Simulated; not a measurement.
## Electronic structure of Cl₃HSi···H₂O in real space

```csv
atom,x (Å),y (Å),z (Å)
Si,-0.9640,0.4488,-0.4950
H,-1.2996,-0.0147,0.8515
Cl,-0.3259,-1.0820,-1.6794
Cl,-2.6410,1.2287,-1.3525
Cl,0.4440,1.9218,-0.4536
H,1.9399,-0.1509,1.2303
O,1.2575,-0.8268,1.2345
H,1.5890,-1.5249,0.6643
```

The reactant side of a reaction path; geometry: PBE0-D4/def2-TZVP.

Method: RKS PBE0-D4/def2-TZVPP.

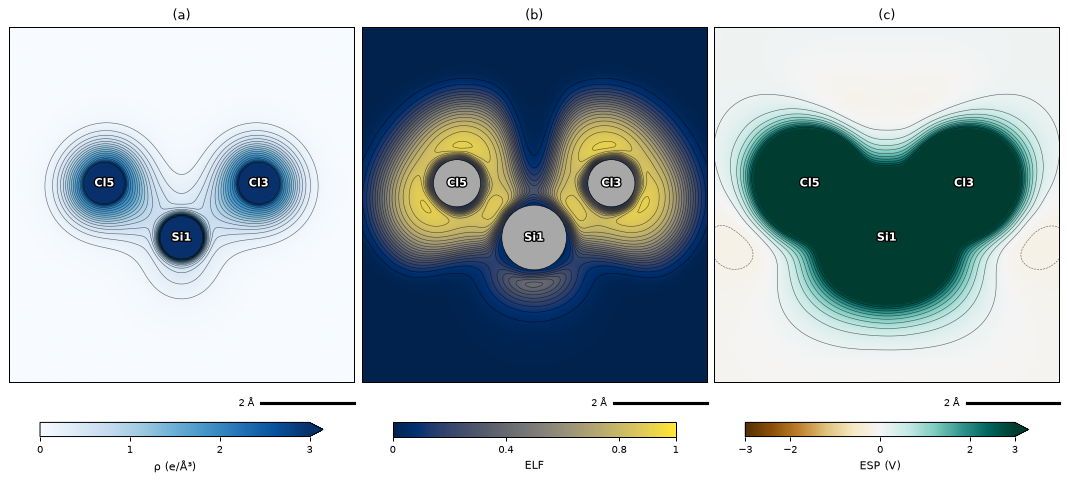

Figure 1. (a) total electron density; (b) electron localisation function; (c) molecular electrostatic potential on the plane of atoms Cl3, Si1 and Cl5. Grey discs cover the atomic cores in the ELF map.

What do the fields say about this system?

Answer. The plane passes through Si and Cl nuclei. Si–Cl (2.04 Å): the density is about 0.94 e/Å³ at the midpoint; the ELF peaks at about 0.90 between the atoms, as expected for a polar covalent bond. The ELF also peaks beside Cl5 and Cl3, away from the bonds: lone-pair regions. The potential has no marked negative region in this plane.

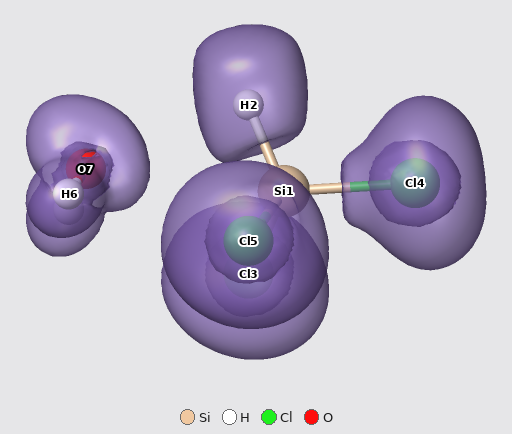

Figure 2. Isosurface of the ELF at 0.75 (purple), seen from one side. Core shells and regions of very low density are left out.

What do the ELF domains correspond to?

Answer. The surface consists of one region around a hydrogen nucleus, three regions on Cl in which the atom's valence shell and bonds are merged and one joined region spread over several atoms (H, O), in which their bonds and any lone pairs are merged.


Si1···O7 (3.09 Å): the ELF dips to about 0.05 between them.

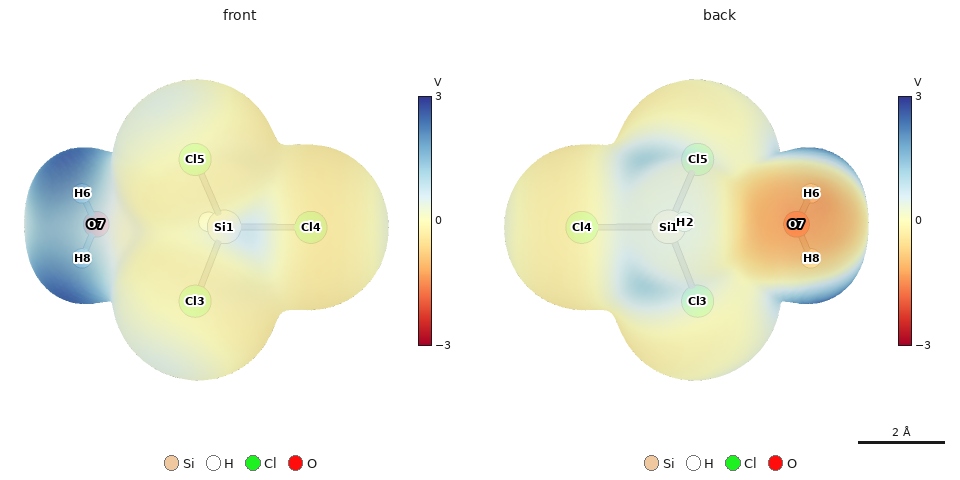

Figure 3. The electrostatic potential painted on the density surface at 0.002 e/bohr³, seen from the front and from behind; the colour scale runs from red (negative) to blue (positive).

Describe the electrostatic potential map.

Answer. The most negative region (about −1.3 V, or −30 kcal/mol for a unit charge) lies over O7, the most positive (about +2.5 V, or +58 kcal/mol for a unit charge) over H6 and H8. Cl4 shows a σ-hole: about +0.3 V at the tip opposite its bond, against about −0.3 V on its flanks. O7 is a likely acceptor of a hydrogen bond.

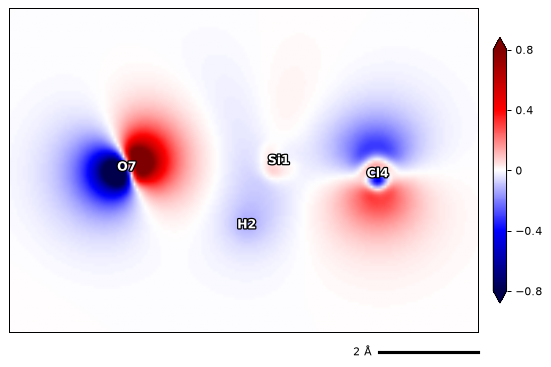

Figure 4. The HOMO on the plane of atoms H2, Si1 and Cl4 (values in Å⁻³ᐟ²; the overall sign is arbitrary).

What is the character of this orbital?

Answer. By Hirshfeld shares it lies mainly on O7 (about 55 %), Cl4 (about 15 %), Cl3 (about 10 %) and Cl5 (about 10 %); largely a combination of lone pairs on O7, Cl4, Cl3 and Cl5. Its energy is −9.11 eV.

The PBE0-D4/def2-TZVPP run behind this (8 atoms in its input) took 1.8 s of wall time on 8 threads of AMD EPYC 7B13. The command was `dft run in.yaml --threads 8 --pin off --events-out ev --progress --plain --max-ram 19148MiB`. The host was shared, and the program was a development build.
